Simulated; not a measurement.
# Si2NH5F: geometry relaxation

The run: geometry relaxation of Si2NH5F, multiplicity 2. Method and program: r2SCAN/def2-SVP, UKS.

Figures and captions count atoms from 1; the log counts them from 0 in places.

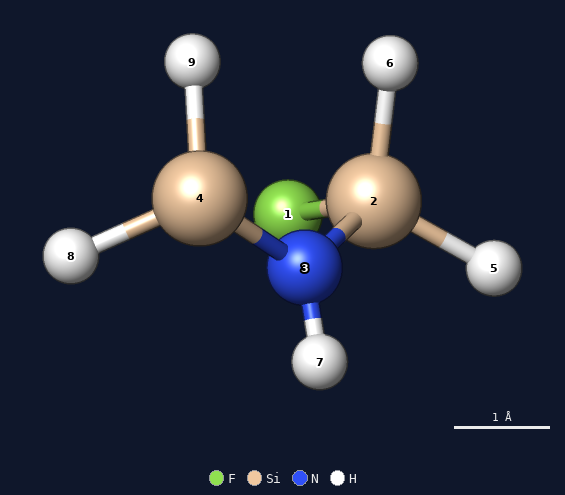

**Figure 1.** The input geometry (ball-and-stick view, seen at a tilt; atoms are numbered from 1 in the order of the input).

Input:
```yaml
crystal:
  periodic: [false, false, false]
  atoms:
    - symbol: F
      position_ang: [-1.561500, 0.994300, -1.776700]
    - symbol: Si
      position_ang: [-0.375000, 1.301800, -0.745900]
    - symbol: N
      position_ang: [0.514800, -0.094800, -0.335900]
    - symbol: Si
      position_ang: [0.194800, -1.236100, 0.928700]
    - symbol: H
      position_ang: [0.517200, 2.267200, -1.426700]
    - symbol: H
      position_ang: [-1.010100, 1.839400, 0.475900]
    - symbol: H
      position_ang: [1.264300, -0.336200, -0.970000]
    - symbol: H
      position_ang: [-0.186300, -2.569800, 0.392000]
    - symbol: H
      position_ang: [-0.924400, -0.683300, 1.730300]
basis:
  gaussian:
    orbitals: def2-SVP
magnetization:
  spin_polarized: true
  initial_magnetization: 1
hamiltonian:
  xc: r2scan
relax: {}
```

Run as:
```bash
dft run in.yaml --threads 1 --pin off --max-ram 3480MiB --events-out events.jsonl --progress --plain --runs-dir runs
```

Log:
```
The last accepted step is kept in runs//last_step.txt (removed where the run ends without a failure and the disk answers)
Functional definition: r2SCAN
  name "r2SCAN"
  parameter k0 = 0.174
  parameter k1 = 0.065
  parameter a1 = 4.9479
  exchange = r2scan_x(k0 = k0, k1 = k1, a1 = a1)
  correlation = r2scan_c
1002 factors; their error is unknown
mean field evaluation 1: about -20026.3607 eV, gradient 4.3e1 eV
mean field evaluation 2: about -20003.5901 eV, gradient 7.6e1 eV
mean field evaluation 4: about -20033.1684 eV, gradient 6.0e0 eV
mean field evaluation 8: about -20033.2888 eV, gradient 2.3e-1 eV
mean field evaluation 16: about -20033.2081 eV, gradient 1.6e-4 eV
mean field -20033.20813519 eV, -736.2068199721 hartree, gradient 6.5e-5 eV, S^2 0.752660; 0 other end points of the search recorded, 0 dependent functions left out
the calculation of the forces begins
reference -20033.20814668 eV, -736.2068203943 hartree; 25, 24 occupied and 64, 65 virtual orbitals, 1002 factors
relax step   1: F+E_penalty+E_count = -20033.20813519 eV  Δ(F+E_penalty+E_count) = +0.000e0 eV  max|allowed force component| = 7.202e-1 eV/Å  Δτ_max = 0.0000 Å  (31 SCF iters, accepted)
these checks for a lower state are left out or cut short: starts, cluster_reference, orbital_swaps, neighbouring_geometries, increment
1002 factors; their error is unknown
mean field -20033.23422529 eV, -736.2077787655 hartree, gradient 1.7e-5 eV, S^2 0.752675; 0 other end points of the search recorded, 0 dependent functions left out
the calculation of the forces begins
reference -20033.23423678 eV, -736.2077791879 hartree; 25, 24 occupied and 64, 65 virtual orbitals, 1002 factors
relax step   2: F+E_penalty+E_count = -20033.23422529 eV  Δ(F+E_penalty+E_count) = -2.609e-2 eV  max|allowed force component| = 4.061e-1 eV/Å  Δτ_max = 0.0442 Å  (32 SCF iters, accepted)
these checks for a lower state are left out or cut short: starts, cluster_reference, orbital_swaps, neighbouring_geometries, increment
1002 factors; their error is unknown
mean field evaluation 32: about -20033.2443 eV, gradient 1.5e-5 eV
mean field -20033.24433901 eV, -736.2081504377 hartree, gradient 1.5e-5 eV, S^2 0.752653; 0 other end points of the search recorded, 0 dependent functions left out
the calculation of the forces begins
reference -20033.24435048 eV, -736.2081508594 hartree; 25, 24 occupied and 64, 65 virtual orbitals, 1002 factors
relax step   3: F+E_penalty+E_count = -20033.24433901 eV  Δ(F+E_penalty+E_count) = -1.011e-2 eV  max|allowed force component| = 9.909e-2 eV/Å  Δτ_max = 0.0492 Å  (34 SCF iters, accepted)
these checks for a lower state are left out or cut short: starts, cluster_reference, orbital_swaps, neighbouring_geometries, increment
1002 factors; their error is unknown
mean field -20033.23393294 eV, -736.2077680217 hartree, gradient 1.5e-5 eV, S^2 0.752727; 0 other end points of the search recorded, 0 dependent functions left out
the calculation of the forces begins
reference -20033.23394435 eV, -736.2077684412 hartree; 25, 24 occupied and 64, 65 virtual orbitals, 1002 factors
relax step   4: F+E_penalty+E_count = -20033.23393294 eV  Δ(F+E_penalty+E_count) = +1.041e-2 eV  max|allowed force component| = 3.974e-1 eV/Å  Δτ_max = 0.2000 Å  (31 SCF iters, rejected (line search))
these checks for a lower state are left out or cut short: starts, cluster_reference, orbital_swaps, neighbouring_geometries, increment
1002 factors; their error is unknown
mean field -20033.24852592 eV, -736.2083043042 hartree, gradient 1.3e-5 eV, S^2 0.752622; 0 other end points of the search recorded, 0 dependent functions left out
the calculation of the forces begins
reference -20033.24853734 eV, -736.2083047236 hartree; 25, 24 occupied and 64, 65 virtual orbitals, 1002 factors
relax step   5: F+E_penalty+E_count = -20033.24852592 eV  Δ(F+E_penalty+E_count) = -4.187e-3 eV  max|allowed force component| = 7.943e-2 eV/Å  Δτ_max = 0.1000 Å  (33 SCF iters, accepted)
these checks for a lower state are left out or cut short: starts, cluster_reference, orbital_swaps, neighbouring_geometries, increment
1002 factors; their error is unknown
mean field -20033.24617029 eV, -736.2082177364 hartree, gradient 2.6e-5 eV, S^2 0.752651; 0 other end points of the search recorded, 0 dependent functions left out
the calculation of the forces begins
reference -20033.24618169 eV, -736.2082181553 hartree; 25, 24 occupied and 64, 65 virtual orbitals, 1002 factors
relax step   6: F+E_penalty+E_count = -20033.24617029 eV  Δ(F+E_penalty+E_count) = +2.356e-3 eV  max|allowed force component| = 2.423e-1 eV/Å  Δτ_max = 0.1000 Å  (33 SCF iters, rejected (line search))
these checks for a lower state are left out or cut short: starts, cluster_reference, orbital_swaps, neighbouring_geometries, increment
1002 factors; their error is unknown
mean field -20033.25011928 eV, -736.2083628590 hartree, gradient 1.6e-5 eV, S^2 0.752617; 0 other end points of the search recorded, 0 dependent functions left out
the calculation of the forces begins
reference -20033.25013068 eV, -736.2083632780 hartree; 25, 24 occupied and 64, 65 virtual orbitals, 1002 factors
relax step   7: F+E_penalty+E_count = -20033.25011928 eV  Δ(F+E_penalty+E_count) = -1.593e-3 eV  max|allowed force component| = 1.522e-2 eV/Å  Δτ_max = 0.0490 Å  (33 SCF iters, accepted)
these checks for a lower state are left out or cut short: starts, cluster_reference, orbital_swaps, neighbouring_geometries, increment
1002 factors; their error is unknown
mean field evaluation 64: about -20033.2509 eV, gradient 3.9e-5 eV
mean field -20033.25087158 eV, -736.2083905052 hartree, gradient 1.5e-5 eV, S^2 0.752606; 0 other end points of the search recorded, 0 dependent functions left out
the calculation of the forces begins
reference -20033.25088298 eV, -736.2083909244 hartree; 25, 24 occupied and 64, 65 virtual orbitals, 1002 factors
relax step   8: F+E_penalty+E_count = -20033.25087158 eV  Δ(F+E_penalty+E_count) = -7.523e-4 eV  max|allowed force component| = 2.549e-2 eV/Å  Δτ_max = 0.0490 Å  (33 SCF iters, accepted)
these checks for a lower state are left out or cut short: starts, cluster_reference, orbital_swaps, neighbouring_geometries, increment
1002 factors; their error is unknown
mean field -20033.23024051 eV, -736.2076323274 hartree, gradient 1.9e-5 eV, S^2 0.752593; 0 other end points of the search recorded, 0 dependent functions left out
the calculation of the forces begins
reference -20033.23025191 eV, -736.2076327467 hartree; 25, 24 occupied and 64, 65 virtual orbitals, 1002 factors
relax step   9: F+E_penalty+E_count = -20033.23024051 eV  Δ(F+E_penalty+E_count) = +2.063e-2 eV  max|allowed force component| = 4.735e-1 eV/Å  Δτ_max = 0.0542 Å  (34 SCF iters, rejected (line search))
these checks for a lower state are left out or cut short: starts, cluster_reference, orbital_swaps, neighbouring_geometries, increment
1002 factors; their error is unknown
mean field -20033.25111565 eV, -736.2083994747 hartree, gradient 1.3e-5 eV, S^2 0.752602; 0 other end points of the search recorded, 0 dependent functions left out
the calculation of the forces begins
reference -20033.25112706 eV, -736.2083998940 hartree; 25, 24 occupied and 64, 65 virtual orbitals, 1002 factors
relax step  10: F+E_penalty+E_count = -20033.25111565 eV  Δ(F+E_penalty+E_count) = -2.441e-4 eV  max|allowed force component| = 2.652e-3 eV/Å  Δτ_max = 0.0244 Å  (34 SCF iters, accepted)
these checks for a lower state are left out or cut short: starts, cluster_reference, orbital_swaps, neighbouring_geometries, increment
1002 factors; their error is unknown
mean field -20033.25121725 eV, -736.2084032084 hartree, gradient 1.3e-5 eV, S^2 0.752596; 0 other end points of the search recorded, 0 dependent functions left out
the calculation of the forces begins
reference -20033.25122866 eV, -736.2084036279 hartree; 25, 24 occupied and 64, 65 virtual orbitals, 1002 factors
relax step  11: F+E_penalty+E_count = -20033.25121725 eV  Δ(F+E_penalty+E_count) = -1.016e-4 eV  max|allowed force component| = 4.161e-3 eV/Å  Δτ_max = 0.0300 Å  (34 SCF iters, accepted)
1002 factors; their error is unknown
mean field evaluation 96: about -20033.3320 eV, gradient 2.4e-1 eV
```

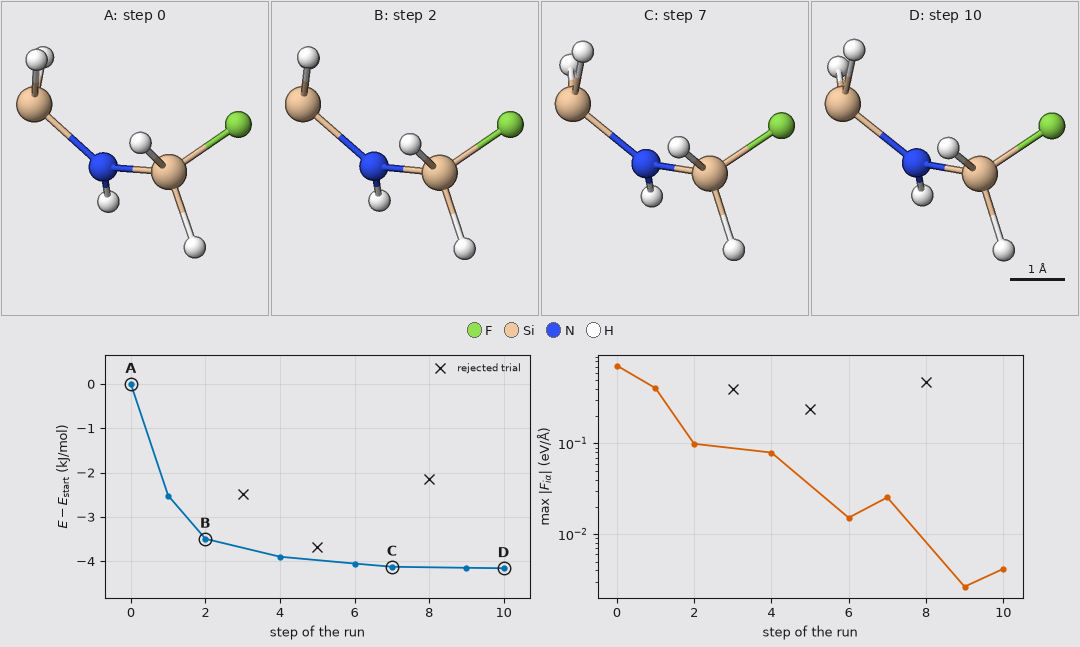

**Figure 2.** Frames of the relaxation (ball-and-stick view, seen at a tilt) above the curves, on which the letters mark them (the first geometry is step 0 here and step 1 in the log).

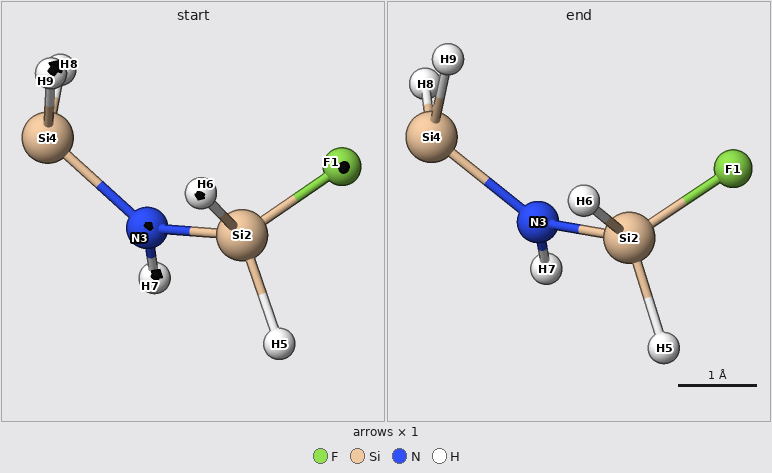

**Figure 3.** Before (left) and after (right) the relaxation, at one scale (ball-and-stick view, seen at a tilt). The black arrows give the displacements, at true length. H8 moves most after the best rigid fit: 0.33 Å. Largest moves by element: H 0.33 Å, F 0.14 Å, N 0.10 Å, Si 0.07 Å. Distances before and after: F1–Si2 1.602 → 1.628 Å, Si2–N3 1.706 → 1.727 Å, N3–Si4 1.733 → 1.753 Å, Si4–H8 1.487 → 1.501 Å. After 10 geometry steps the energy has fallen by 4.16 kJ/mol. Largest force component: 0.72 eV/Å at the start, 0.0042 eV/Å at the end. The line search rejected the trial steps at points 3, 5, 8 (counted from 0) and went back. (Atoms are counted from 1 in the order of the input.)

```
mean field -20033.25121725 eV, -736.2084032084 hartree, gradient 1.3e-5 eV, S^2 0.752596; 1 other end points of the search recorded, 0 dependent functions left out
the calculation of the forces begins
reference -20033.25122866 eV, -736.2084036279 hartree; 25, 24 occupied and 64, 65 virtual orbitals, 1002 factors
Total energy: -20033.25122866 eV, -736.2084036279 hartree
Atom 0 at    -1.612225     1.127752    -1.773159 Å, force     0.000523    -0.000850     0.000972 eV/Å
Atom 1 at    -0.366475     1.351875    -0.748921 Å, force    -0.000360     0.000028    -0.000900 eV/Å
Atom 2 at     0.433665    -0.134283    -0.381364 Å, force    -0.000403     0.002117    -0.000233 eV/Å
Atom 3 at     0.176090    -1.198627     0.987640 Å, force    -0.003653    -0.002780    -0.001804 eV/Å
Atom 4 at     0.579386     2.268382    -1.436588 Å, force     0.000069    -0.000618     0.000707 eV/Å
Atom 5 at    -0.928247     1.907621     0.506692 Å, force     0.000839     0.000528    -0.000420 eV/Å
Atom 6 at     1.156624    -0.428058    -1.037613 Å, force    -0.000842    -0.000371     0.001435 eV/Å
Atom 7 at     0.109772    -2.627510     0.532596 Å, force     0.000114     0.004161     0.002156 eV/Å
Atom 8 at    -1.114790    -0.784651     1.622417 Å, force     0.003713    -0.002215    -0.001913 eV/Å
Dipole moment:     0.353110    -0.041536     0.039323 e Å
```

Trajectory as extended XYZ (Å, eV, eV/Å), 11 frames, from step=1 to step=11:
```
9
Properties=species:S:1:pos:R:3:forces:R:3 step=1 energy=-20033.20814
F    -1.5615    0.9943   -1.7767   -0.7202  -0.2392  -0.6351
Si   -0.3750    1.3018   -0.7459    0.3178   0.7044   0.4222
N     0.5148   -0.0948   -0.3359    0.1206  -0.0869   0.0007
Si    0.1948   -1.2361    0.9287    0.0881  -0.2191   0.3353
H     0.5172    2.2672   -1.4267    0.0998   0.0796  -0.0322
H    -1.0101    1.8394    0.4759   -0.0161   0.0446   0.1108
H     1.2643   -0.3362   -0.9700    0.2864  -0.1213  -0.2456
H    -0.1863   -2.5698    0.3920   -0.0130  -0.2595  -0.0693
H    -0.9244   -0.6833    1.7303   -0.1634   0.0975   0.1133
9
Properties=species:S:1:pos:R:3:forces:R:3 step=2 energy=-20033.23423
F    -1.5721    1.0046   -1.7869   -0.3962  -0.1256  -0.3510
Si   -0.3767    1.3148   -0.7492    0.2266   0.4061   0.2817
N     0.5109   -0.0968   -0.3397    0.1031  -0.0887  -0.0820
Si    0.1895   -1.2428    0.9336    0.0440  -0.1225   0.2089
H     0.5260    2.2802   -1.4271    0.0220   0.0079  -0.0051
H    -1.0060    1.8549    0.4800    0.0027   0.0062   0.0226
H     1.2614   -0.3455   -0.9803    0.0627  -0.0419  -0.0583
H    -0.1594   -2.6015    0.4069   -0.0039  -0.0505  -0.0188
H    -0.9398   -0.6853    1.7344   -0.0609   0.0090   0.0022
9
Properties=species:S:1:pos:R:3:forces:R:3 step=3 energy=-20033.24434
F    -1.5872    1.0259   -1.7953    0.0098   0.0037   0.0012
Si   -0.3765    1.3294   -0.7489    0.0382  -0.0038   0.0402
N     0.5018   -0.1058   -0.3491    0.0231  -0.0125  -0.0412
Si    0.2010   -1.2416    0.9524   -0.0991   0.0207  -0.0190
H     0.5377    2.2878   -1.4252   -0.0211  -0.0163   0.0032
H    -0.9973    1.8680    0.4871    0.0137  -0.0097  -0.0174
H     1.2478   -0.3634   -0.9969   -0.0519   0.0100   0.0294
H    -0.1219   -2.6164    0.4349    0.0534   0.0177   0.0126
H    -0.9716   -0.7013    1.7127    0.0340  -0.0097  -0.0090
9
Properties=species:S:1:pos:R:3:forces:R:3 step=4 energy=-20033.23393 accepted=F
F    -1.5965    1.1007   -1.7904    0.0195   0.0325   0.0179
Si   -0.3634    1.3578   -0.7563   -0.0542  -0.0814  -0.0323
N     0.4553   -0.1159   -0.3743   -0.2535   0.0618   0.0377
Si    0.1483   -1.2161    0.9543    0.3974  -0.0932   0.2201
H     0.5704    2.2875   -1.4402    0.0220  -0.0008   0.0006
H    -0.9478    1.9060    0.4904   -0.0077   0.0175   0.0205
H     1.1780   -0.4033   -1.0295    0.0914  -0.0659  -0.0430
H     0.0575   -2.6484    0.5174   -0.0898   0.0624  -0.0966
H    -1.0680   -0.7859    1.7002   -0.1253   0.0672  -0.1249
9
Properties=species:S:1:pos:R:3:forces:R:3 step=5 energy=-20033.24853
F    -1.5959    1.0628   -1.7849    0.0101   0.0170  -0.0128
Si   -0.3706    1.3405   -0.7487   -0.0131  -0.0231   0.0206
N     0.4731   -0.1167   -0.3612    0.0336  -0.0073  -0.0046
Si    0.1943   -1.2233    0.9688   -0.0794   0.0077  -0.0100
H     0.5554    2.2836   -1.4288   -0.0115  -0.0106  -0.0012
H    -0.9724    1.8846    0.4933    0.0164   0.0049   0.0021
H     1.2071   -0.3959   -1.0119   -0.0097   0.0170  -0.0126
H    -0.0276   -2.6220    0.4676    0.0328  -0.0015   0.0158
H    -1.0296   -0.7311    1.6775    0.0209  -0.0042   0.0027
9
Properties=species:S:1:pos:R:3:forces:R:3 step=6 energy=-20033.24617 accepted=F
F    -1.6015    1.1036   -1.7872   -0.0272  -0.0024   0.0167
Si   -0.3720    1.3472   -0.7482    0.0738   0.0116  -0.0532
N     0.4546   -0.1228   -0.3751   -0.1061  -0.0614   0.0246
Si    0.1651   -1.2163    0.9668    0.2423   0.0026   0.0379
H     0.5687    2.2731   -1.4295    0.0026   0.0148  -0.0018
H    -0.9468    1.9010    0.5002   -0.0326  -0.0041   0.0214
H     1.1814   -0.4013   -1.0342   -0.0048  -0.0222   0.0361
H     0.0565   -2.6451    0.5166   -0.0591   0.0572  -0.0400
H    -1.0721   -0.7568    1.6623   -0.0889   0.0040  -0.0417
9
Properties=species:S:1:pos:R:3:forces:R:3 step=7 energy=-20033.25012
F    -1.5999    1.0837   -1.7838    0.0010   0.0086   0.0007
Si   -0.3701    1.3435   -0.7484   -0.0024  -0.0046  -0.0023
N     0.4613   -0.1221   -0.3684    0.0003  -0.0103   0.0056
Si    0.1856   -1.2164    0.9728   -0.0032  -0.0087  -0.0012
H     0.5617    2.2788   -1.4299    0.0002  -0.0011  -0.0020
H    -0.9583    1.8917    0.4980    0.0021   0.0001   0.0031
H     1.1923   -0.4038   -1.0210   -0.0023   0.0034  -0.0063
H     0.0162   -2.6284    0.4889    0.0085   0.0152   0.0085
H    -1.0550   -0.7444    1.6635   -0.0042  -0.0026  -0.0062
9
Properties=species:S:1:pos:R:3:forces:R:3 step=8 energy=-20033.25087
F    -1.6049    1.1043   -1.7796    0.0015   0.0062   0.0038
Si   -0.3683    1.3476   -0.7484   -0.0087  -0.0014  -0.0081
N     0.4484   -0.1278   -0.3752   -0.0032  -0.0092   0.0101
Si    0.1816   -1.2078    0.9794   -0.0073  -0.0181   0.0026
H     0.5695    2.2751   -1.4321    0.0030  -0.0001  -0.0008
H    -0.9445    1.8983    0.5026    0.0003   0.0007   0.0022
H     1.1750   -0.4155   -1.0297    0.0058  -0.0001  -0.0095
H     0.0600   -2.6302    0.5107    0.0053   0.0255   0.0063
H    -1.0831   -0.7616    1.6440    0.0032  -0.0036  -0.0065
9
Properties=species:S:1:pos:R:3:forces:R:3 step=9 energy=-20033.23024 accepted=F
F    -1.6076    1.1266   -1.7684   -0.3182  -0.0838  -0.2772
Si   -0.3728    1.3413   -0.7501    0.4735  -0.1178   0.3942
N     0.4339   -0.1549   -0.3777    0.1625   0.4227  -0.4336
Si    0.1830   -1.1956    1.0065    0.1013   0.1856  -0.1235
H     0.5805    2.2591   -1.4309   -0.0270  -0.0275   0.0103
H    -0.9351    1.8963    0.5081    0.0154  -0.0094  -0.0268
H     1.1671   -0.4202   -1.0508   -0.3068  -0.0029   0.3624
H     0.0940   -2.5885    0.5173    0.0200  -0.4342  -0.0044
H    -1.1092   -0.7815    1.6178   -0.1206   0.0673   0.0985
9
Properties=species:S:1:pos:R:3:forces:R:3 step=10 energy=-20033.25112
F    -1.6083    1.1151   -1.7770   -0.0005   0.0018   0.0019
Si   -0.3678    1.3492   -0.7487    0.0019   0.0001  -0.0016
N     0.4417   -0.1311   -0.3781   -0.0013  -0.0005   0.0006
Si    0.1794   -1.2038    0.9833   -0.0007   0.0020   0.0009
H     0.5740    2.2719   -1.4336    0.0002  -0.0011  -0.0002
H    -0.9372    1.9021    0.5047   -0.0007   0.0003   0.0001
H     1.1669   -0.4210   -1.0336    0.0004  -0.0004  -0.0015
H     0.0822   -2.6283    0.5208    0.0027  -0.0012   0.0001
H    -1.0971   -0.7716    1.6338   -0.0020  -0.0008  -0.0003
9
Properties=species:S:1:pos:R:3:forces:R:3 step=11 energy=-20033.25122
F    -1.6122    1.1278   -1.7732    0.0005  -0.0008   0.0010
Si   -0.3665    1.3519   -0.7489   -0.0004   0.0000  -0.0009
N     0.4337   -0.1343   -0.3814   -0.0004   0.0021  -0.0002
Si    0.1761   -1.1986    0.9876   -0.0037  -0.0028  -0.0018
H     0.5794    2.2684   -1.4366    0.0001  -0.0006   0.0007
H    -0.9282    1.9076    0.5067    0.0008   0.0005  -0.0004
H     1.1566   -0.4281   -1.0376   -0.0008  -0.0004   0.0014
H     0.1098   -2.6275    0.5326    0.0001   0.0042   0.0022
H    -1.1148   -0.7847    1.6224    0.0037  -0.0022  -0.0019
```

Summary:

```json
{"quantity": "outcome", "value": "converged"}
{"quantity": "total energy", "value": "−736.208404 hartree"}
{"quantity": "basis functions", "value": "89"}
{"quantity": "largest force", "value": "0.005 eV/Å"}
{"quantity": "⟨S²⟩", "value": "0.753"}
{"quantity": "SCF solution under orbital rotations", "value": "stable"}
{"quantity": "dipole moment", "value": "1.72 D"}
{"quantity": "hardware", "value": "1 thread of Intel Xeon @ 2.90GHz (Ice Lake), 32 GiB of memory available, shared host"}
{"quantity": "wall time", "value": "75 s"}
{"quantity": "peak memory", "value": "0.21 GiB"}
```
